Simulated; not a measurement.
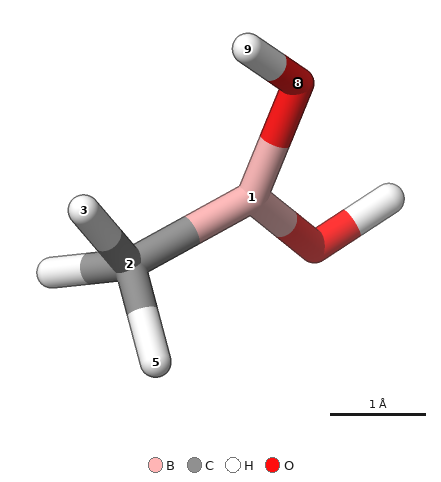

*The starting structure (stick view, seen at a tilt; atoms are numbered from 1 in the order of the input).*

Molecular dynamics of CH5BO2 (part 1 of 2)

The run: molecular dynamics of CH5BO2. Method and program: RKS BHLYP/def2-SVP.

It belongs to a series of runs on one base structure; here: dynamics from the last frame of an earlier run. Figures and captions count atoms from 1; the log counts them from 0 in places.

### Input file
```yaml
crystal:
  periodic: [false, false, false]
  atoms:
    - { symbol: B, position_ang: [0.098885, -0.228376, 0.083064] }
    - { symbol: C, position_ang: [-0.034447, -0.01885, 1.610934] }
    - { symbol: H, position_ang: [-1.110313, -0.114354, 1.949221] }
    - { symbol: H, position_ang: [0.506938, -0.762182, 2.241907] }
    - { symbol: H, position_ang: [0.338605, 1.005627, 1.864159] }
    - { symbol: O, position_ang: [1.333206, -0.201409, -0.461273] }
    - { symbol: H, position_ang: [1.291026, -0.32716, -1.407789] }
    - { symbol: O, position_ang: [-0.927065, -0.549125, -0.778184] }
    - { symbol: H, position_ang: [-1.781045, -0.605659, -0.334043] }
basis:
  gaussian: { orbitals: def2-SVP }
hamiltonian:
  xc: { name: BHLYP }
md:
  timestep: 0.5
  n_steps: 86
  ensemble: nve_milne
  temperature: 1000.0
  initial_velocities: maxwell_boltzmann
  seed: 141530
```

Run on 1 thread of Arm Neoverse V1, 24 GiB of memory available, shared host.

Run as:
```bash
dft run input.yaml --threads 1 --pin off --max-ram 2048MiB --backend cpu --events-out ev --progress --plain --runs-dir out
```

### What the program printed
```
Engine: dft, aarch64-unknown-linux-gnu
Functional definition: BHLYP
  parameter a = 0.5
  exchange = (1 - a)*b88_x + a*exact_x
  correlation = lyp_c
884 factors; integrals over basis functions are off by at most 3.7e-4 eV
mean field evaluation 1: about -5878.2979 eV, gradient 5.8e1 eV
mean field evaluation 2: about -5879.1539 eV, gradient 5.6e1 eV
mean field evaluation 4: about -5884.6469 eV, gradient 1.4e0 eV
mean field evaluation 8: about -5884.6508 eV, gradient 1.9e-2 eV
mean field -5884.65077912 eV, -216.2569273732 hartree, gradient 1.3e-5 eV, S^2 0.000000; 0 other end points of the search recorded, 0 dependent functions left out
the calculation of the forces begins
reference -5884.65091562 eV, -216.2569323893 hartree; 16, 16 occupied and 65, 65 virtual orbitals, 884 factors
md step     0: t =     0.00 fs  T =  1000.0 K  F+E_penalty+E_count = -5884.65077912 eV  E_kin = 0.904820 eV  conserved = -5883.74595913 eV  (23 SCF iters)
these checks for a lower state are left out or cut short: starts, cluster_reference, orbital_swaps, neighbouring_geometries, increment
884 factors; integrals over basis functions are off by at most 3.9e-4 eV
mean field evaluation 16: about -5884.6123 eV, gradient 7.4e-3 eV
mean field -5884.61154061 eV, -216.2554853845 hartree, gradient 3.7e-5 eV, S^2 0.000000; 0 other end points of the search recorded, 0 dependent functions left out
the calculation of the forces begins
reference -5884.61167696 eV, -216.2554903951 hartree; 16, 16 occupied and 65, 65 virtual orbitals, 884 factors
md step     1: t =     0.50 fs  T =   957.3 K  F+E_penalty+E_count = -5884.61154061 eV  E_kin = 0.866146 eV  conserved = -5883.74539451 eV  (25 SCF iters)
[... from here on the SCF iterations and repeated set-up lines of each step are left out, up to the last step ...]
md step     2: t =     1.00 fs  T =   904.0 K  F+E_penalty+E_count = -5884.56370928 eV  E_kin = 0.817996 eV  conserved = -5883.74571282 eV  (24 SCF iters)
md step     3: t =     1.50 fs  T =   851.5 K  F+E_penalty+E_count = -5884.51623602 eV  E_kin = 0.770463 eV  conserved = -5883.74577299 eV  (25 SCF iters)
md step     4: t =     2.00 fs  T =   807.0 K  F+E_penalty+E_count = -5884.47587742 eV  E_kin = 0.730147 eV  conserved = -5883.74573004 eV  (24 SCF iters)
md step     5: t =     2.50 fs  T =   772.4 K  F+E_penalty+E_count = -5884.44463006 eV  E_kin = 0.698898 eV  conserved = -5883.74573242 eV  (24 SCF iters)
md step     6: t =     3.00 fs  T =   744.6 K  F+E_penalty+E_count = -5884.41946488 eV  E_kin = 0.673730 eV  conserved = -5883.74573451 eV  (24 SCF iters)
md step     7: t =     3.50 fs  T =   716.8 K  F+E_penalty+E_count = -5884.39433152 eV  E_kin = 0.648596 eV  conserved = -5883.74573545 eV  (24 SCF iters)
md step     8: t =     4.00 fs  T =   682.5 K  F+E_penalty+E_count = -5884.36327324 eV  E_kin = 0.617532 eV  conserved = -5883.74574144 eV  (24 SCF iters)
md step     9: t =     4.50 fs  T =   637.7 K  F+E_penalty+E_count = -5884.32276322 eV  E_kin = 0.577041 eV  conserved = -5883.74572207 eV  (24 SCF iters)
md step    10: t =     5.00 fs  T =   582.7 K  F+E_penalty+E_count = -5884.27296846 eV  E_kin = 0.527236 eV  conserved = -5883.74573254 eV  (24 SCF iters)
md step    11: t =     5.50 fs  T =   522.0 K  F+E_penalty+E_count = -5884.21804093 eV  E_kin = 0.472295 eV  conserved = -5883.74574571 eV  (24 SCF iters)
md step    12: t =     6.00 fs  T =   464.2 K  F+E_penalty+E_count = -5884.16574128 eV  E_kin = 0.419976 eV  conserved = -5883.74576578 eV  (24 SCF iters)
md step    13: t =     6.50 fs  T =   420.3 K  F+E_penalty+E_count = -5884.12599281 eV  E_kin = 0.380253 eV  conserved = -5883.74573946 eV  (24 SCF iters)
md step    14: t =     7.00 fs  T =   400.0 K  F+E_penalty+E_count = -5884.10768617 eV  E_kin = 0.361932 eV  conserved = -5883.74575415 eV  (26 SCF iters)
md step    15: t =     7.50 fs  T =   407.7 K  F+E_penalty+E_count = -5884.11474160 eV  E_kin = 0.368932 eV  conserved = -5883.74580926 eV  (25 SCF iters)
md step    16: t =     8.00 fs  T =   439.6 K  F+E_penalty+E_count = -5884.14348149 eV  E_kin = 0.397744 eV  conserved = -5883.74573731 eV  (26 SCF iters)
md step    17: t =     8.50 fs  T =   484.0 K  F+E_penalty+E_count = -5884.18362727 eV  E_kin = 0.437889 eV  conserved = -5883.74573866 eV  (24 SCF iters)
md step    18: t =     9.00 fs  T =   527.4 K  F+E_penalty+E_count = -5884.22294391 eV  E_kin = 0.477160 eV  conserved = -5883.74578410 eV  (25 SCF iters)
md step    19: t =     9.50 fs  T =   559.9 K  F+E_penalty+E_count = -5884.25237299 eV  E_kin = 0.506640 eV  conserved = -5883.74573312 eV  (24 SCF iters)
md step    20: t =    10.00 fs  T =   577.8 K  F+E_penalty+E_count = -5884.26856056 eV  E_kin = 0.522828 eV  conserved = -5883.74573272 eV  (23 SCF iters)
md step    21: t =    10.50 fs  T =   582.3 K  F+E_penalty+E_count = -5884.27263079 eV  E_kin = 0.526897 eV  conserved = -5883.74573348 eV  (25 SCF iters)
md step    22: t =    11.00 fs  T =   576.5 K  F+E_penalty+E_count = -5884.26739393 eV  E_kin = 0.521631 eV  conserved = -5883.74576332 eV  (25 SCF iters)
md step    23: t =    11.50 fs  T =   563.7 K  F+E_penalty+E_count = -5884.25578908 eV  E_kin = 0.510046 eV  conserved = -5883.74574278 eV  (24 SCF iters)
md step    24: t =    12.00 fs  T =   547.2 K  F+E_penalty+E_count = -5884.24077800 eV  E_kin = 0.495090 eV  conserved = -5883.74568771 eV  (26 SCF iters)
md step    25: t =    12.50 fs  T =   530.6 K  F+E_penalty+E_count = -5884.22590495 eV  E_kin = 0.480138 eV  conserved = -5883.74576659 eV  (25 SCF iters)
md step    26: t =    13.00 fs  T =   518.7 K  F+E_penalty+E_count = -5884.21505233 eV  E_kin = 0.469308 eV  conserved = -5883.74574449 eV  (25 SCF iters)
md step    27: t =    13.50 fs  T =   514.4 K  F+E_penalty+E_count = -5884.21114828 eV  E_kin = 0.465453 eV  conserved = -5883.74569519 eV  (26 SCF iters)
md step    28: t =    14.00 fs  T =   518.3 K  F+E_penalty+E_count = -5884.21471373 eV  E_kin = 0.468965 eV  conserved = -5883.74574840 eV  (26 SCF iters)
md step    29: t =    14.50 fs  T =   527.3 K  F+E_penalty+E_count = -5884.22286265 eV  E_kin = 0.477115 eV  conserved = -5883.74574812 eV  (25 SCF iters)
md step    30: t =    15.00 fs  T =   534.8 K  F+E_penalty+E_count = -5884.22959772 eV  E_kin = 0.483866 eV  conserved = -5883.74573158 eV  (25 SCF iters)
md step    31: t =    15.50 fs  T =   532.2 K  F+E_penalty+E_count = -5884.22729980 eV  E_kin = 0.481585 eV  conserved = -5883.74571491 eV  (25 SCF iters)
md step    32: t =    16.00 fs  T =   512.3 K  F+E_penalty+E_count = -5884.20927222 eV  E_kin = 0.463525 eV  conserved = -5883.74574707 eV  (24 SCF iters)
md step    33: t =    16.50 fs  T =   472.3 K  F+E_penalty+E_count = -5884.17314265 eV  E_kin = 0.427380 eV  conserved = -5883.74576244 eV  (25 SCF iters)
md step    34: t =    17.00 fs  T =   417.5 K  F+E_penalty+E_count = -5884.12351333 eV  E_kin = 0.377794 eV  conserved = -5883.74571970 eV  (26 SCF iters)
md step    35: t =    17.50 fs  T =   360.7 K  F+E_penalty+E_count = -5884.07215166 eV  E_kin = 0.326383 eV  conserved = -5883.74576838 eV  (26 SCF iters)
md step    36: t =    18.00 fs  T =   318.7 K  F+E_penalty+E_count = -5884.03414293 eV  E_kin = 0.288365 eV  conserved = -5883.74577753 eV  (26 SCF iters)
md step    37: t =    18.50 fs  T =   304.1 K  F+E_penalty+E_count = -5884.02089999 eV  E_kin = 0.275124 eV  conserved = -5883.74577618 eV  (26 SCF iters)
md step    38: t =    19.00 fs  T =   318.8 K  F+E_penalty+E_count = -5884.03427328 eV  E_kin = 0.288502 eV  conserved = -5883.74577146 eV  (25 SCF iters)
md step    39: t =    19.50 fs  T =   353.6 K  F+E_penalty+E_count = -5884.06564325 eV  E_kin = 0.319915 eV  conserved = -5883.74572841 eV  (25 SCF iters)
md step    40: t =    20.00 fs  T =   392.7 K  F+E_penalty+E_count = -5884.10107937 eV  E_kin = 0.355295 eV  conserved = -5883.74578486 eV  (25 SCF iters)
md step    41: t =    20.50 fs  T =   423.2 K  F+E_penalty+E_count = -5884.12865428 eV  E_kin = 0.382925 eV  conserved = -5883.74572899 eV  (26 SCF iters)
md step    42: t =    21.00 fs  T =   439.3 K  F+E_penalty+E_count = -5884.14319428 eV  E_kin = 0.397507 eV  conserved = -5883.74568723 eV  (25 SCF iters)
md step    43: t =    21.50 fs  T =   443.4 K  F+E_penalty+E_count = -5884.14698056 eV  E_kin = 0.401214 eV  conserved = -5883.74576690 eV  (24 SCF iters)
md step    44: t =    22.00 fs  T =   443.7 K  F+E_penalty+E_count = -5884.14716013 eV  E_kin = 0.401424 eV  conserved = -5883.74573605 eV  (26 SCF iters)
md step    45: t =    22.50 fs  T =   449.4 K  F+E_penalty+E_count = -5884.15230480 eV  E_kin = 0.406585 eV  conserved = -5883.74571962 eV  (25 SCF iters)
md step    46: t =    23.00 fs  T =   468.3 K  F+E_penalty+E_count = -5884.16943990 eV  E_kin = 0.423711 eV  conserved = -5883.74572843 eV  (25 SCF iters)
md step    47: t =    23.50 fs  T =   504.3 K  F+E_penalty+E_count = -5884.20205449 eV  E_kin = 0.456304 eV  conserved = -5883.74575097 eV  (25 SCF iters)
md step    48: t =    24.00 fs  T =   556.8 K  F+E_penalty+E_count = -5884.24954867 eV  E_kin = 0.503794 eV  conserved = -5883.74575448 eV  (26 SCF iters)
md step    49: t =    24.50 fs  T =   620.9 K  F+E_penalty+E_count = -5884.30746871 eV  E_kin = 0.561786 eV  conserved = -5883.74568307 eV  (26 SCF iters)
md step    50: t =    25.00 fs  T =   688.4 K  F+E_penalty+E_count = -5884.36861490 eV  E_kin = 0.622856 eV  conserved = -5883.74575933 eV  (25 SCF iters)
md step    51: t =    25.50 fs  T =   750.6 K  F+E_penalty+E_count = -5884.42492768 eV  E_kin = 0.679158 eV  conserved = -5883.74576939 eV  (24 SCF iters)
md step    52: t =    26.00 fs  T =   799.7 K  F+E_penalty+E_count = -5884.46929030 eV  E_kin = 0.723612 eV  conserved = -5883.74567860 eV  (25 SCF iters)
md step    53: t =    26.50 fs  T =   830.3 K  F+E_penalty+E_count = -5884.49699306 eV  E_kin = 0.751234 eV  conserved = -5883.74575949 eV  (24 SCF iters)
md step    54: t =    27.00 fs  T =   840.6 K  F+E_penalty+E_count = -5884.50635215 eV  E_kin = 0.760591 eV  conserved = -5883.74576066 eV  (25 SCF iters)
md step    55: t =    27.50 fs  T =   832.4 K  F+E_penalty+E_count = -5884.49893373 eV  E_kin = 0.753206 eV  conserved = -5883.74572779 eV  (24 SCF iters)
md step    56: t =    28.00 fs  T =   811.1 K  F+E_penalty+E_count = -5884.47969122 eV  E_kin = 0.733929 eV  conserved = -5883.74576224 eV  (24 SCF iters)
md step    57: t =    28.50 fs  T =   785.0 K  F+E_penalty+E_count = -5884.45606348 eV  E_kin = 0.710310 eV  conserved = -5883.74575340 eV  (24 SCF iters)
md step    58: t =    29.00 fs  T =   762.5 K  F+E_penalty+E_count = -5884.43571897 eV  E_kin = 0.689946 eV  conserved = -5883.74577256 eV  (24 SCF iters)
md step    59: t =    29.50 fs  T =   748.9 K  F+E_penalty+E_count = -5884.42336374 eV  E_kin = 0.677603 eV  conserved = -5883.74576114 eV  (24 SCF iters)
md step    60: t =    30.00 fs  T =   743.9 K  F+E_penalty+E_count = -5884.41879183 eV  E_kin = 0.673052 eV  conserved = -5883.74574032 eV  (24 SCF iters)
md step    61: t =    30.50 fs  T =   742.7 K  F+E_penalty+E_count = -5884.41778078 eV  E_kin = 0.672035 eV  conserved = -5883.74574608 eV  (23 SCF iters)
md step    62: t =    31.00 fs  T =   739.5 K  F+E_penalty+E_count = -5884.41482029 eV  E_kin = 0.669071 eV  conserved = -5883.74574887 eV  (24 SCF iters)
md step    63: t =    31.50 fs  T =   729.6 K  F+E_penalty+E_count = -5884.40587180 eV  E_kin = 0.660143 eV  conserved = -5883.74572914 eV  (24 SCF iters)
md step    64: t =    32.00 fs  T =   711.6 K  F+E_penalty+E_count = -5884.38954556 eV  E_kin = 0.643847 eV  conserved = -5883.74569894 eV  (24 SCF iters)
md step    65: t =    32.50 fs  T =   686.4 K  F+E_penalty+E_count = -5884.36686097 eV  E_kin = 0.621097 eV  conserved = -5883.74576354 eV  (24 SCF iters)
md step    66: t =    33.00 fs  T =   657.4 K  F+E_penalty+E_count = -5884.34058017 eV  E_kin = 0.594839 eV  conserved = -5883.74574142 eV  (24 SCF iters)
md step    67: t =    33.50 fs  T =   628.7 K  F+E_penalty+E_count = -5884.31450307 eV  E_kin = 0.568825 eV  conserved = -5883.74567855 eV  (24 SCF iters)
md step    68: t =    34.00 fs  T =   605.0 K  F+E_penalty+E_count = -5884.29317010 eV  E_kin = 0.547397 eV  conserved = -5883.74577304 eV  (25 SCF iters)
md step    69: t =    34.50 fs  T =   592.0 K  F+E_penalty+E_count = -5884.28139454 eV  E_kin = 0.535650 eV  conserved = -5883.74574459 eV  (25 SCF iters)
md step    70: t =    35.00 fs  T =   593.8 K  F+E_penalty+E_count = -5884.28298091 eV  E_kin = 0.537282 eV  conserved = -5883.74569925 eV  (25 SCF iters)
md step    71: t =    35.50 fs  T =   611.2 K  F+E_penalty+E_count = -5884.29879510 eV  E_kin = 0.553033 eV  conserved = -5883.74576166 eV  (25 SCF iters)
md step    72: t =    36.00 fs  T =   640.2 K  F+E_penalty+E_count = -5884.32499129 eV  E_kin = 0.579257 eV  conserved = -5883.74573459 eV  (24 SCF iters)
md step    73: t =    36.50 fs  T =   671.4 K  F+E_penalty+E_count = -5884.35327200 eV  E_kin = 0.607539 eV  conserved = -5883.74573335 eV  (24 SCF iters)
md step    74: t =    37.00 fs  T =   693.7 K  F+E_penalty+E_count = -5884.37344537 eV  E_kin = 0.627711 eV  conserved = -5883.74573451 eV  (24 SCF iters)
md step    75: t =    37.50 fs  T =   697.8 K  F+E_penalty+E_count = -5884.37708679 eV  E_kin = 0.631368 eV  conserved = -5883.74571836 eV  (24 SCF iters)
md step    76: t =    38.00 fs  T =   679.8 K  F+E_penalty+E_count = -5884.36079685 eV  E_kin = 0.615054 eV  conserved = -5883.74574326 eV  (25 SCF iters)
md step    77: t =    38.50 fs  T =   643.0 K  F+E_penalty+E_count = -5884.32751203 eV  E_kin = 0.581774 eV  conserved = -5883.74573811 eV  (23 SCF iters)
md step    78: t =    39.00 fs  T =   596.6 K  F+E_penalty+E_count = -5884.28557213 eV  E_kin = 0.539844 eV  conserved = -5883.74572857 eV  (25 SCF iters)
md step    79: t =    39.50 fs  T =   552.4 K  F+E_penalty+E_count = -5884.24558032 eV  E_kin = 0.499839 eV  conserved = -5883.74574091 eV  (24 SCF iters)
md step    80: t =    40.00 fs  T =   519.7 K  F+E_penalty+E_count = -5884.21600858 eV  E_kin = 0.470243 eV  conserved = -5883.74576517 eV  (25 SCF iters)
md step    81: t =    40.50 fs  T =   501.6 K  F+E_penalty+E_count = -5884.19960383 eV  E_kin = 0.453866 eV  conserved = -5883.74573762 eV  (25 SCF iters)
md step    82: t =    41.00 fs  T =   493.7 K  F+E_penalty+E_count = -5884.19241270 eV  E_kin = 0.446694 eV  conserved = -5883.74571820 eV  (25 SCF iters)
md step    83: t =    41.50 fs  T =   486.8 K  F+E_penalty+E_count = -5884.18625768 eV  E_kin = 0.440492 eV  conserved = -5883.74576576 eV  (24 SCF iters)
md step    84: t =    42.00 fs  T =   472.5 K  F+E_penalty+E_count = -5884.17322611 eV  E_kin = 0.427503 eV  conserved = -5883.74572321 eV  (24 SCF iters)
```

The BHLYP/def2-SVP dynamics run behind this (9 atoms in its input) took 3.7 min of wall time on one thread of Arm Neoverse V1. The machine was shared, and the program was a development build.
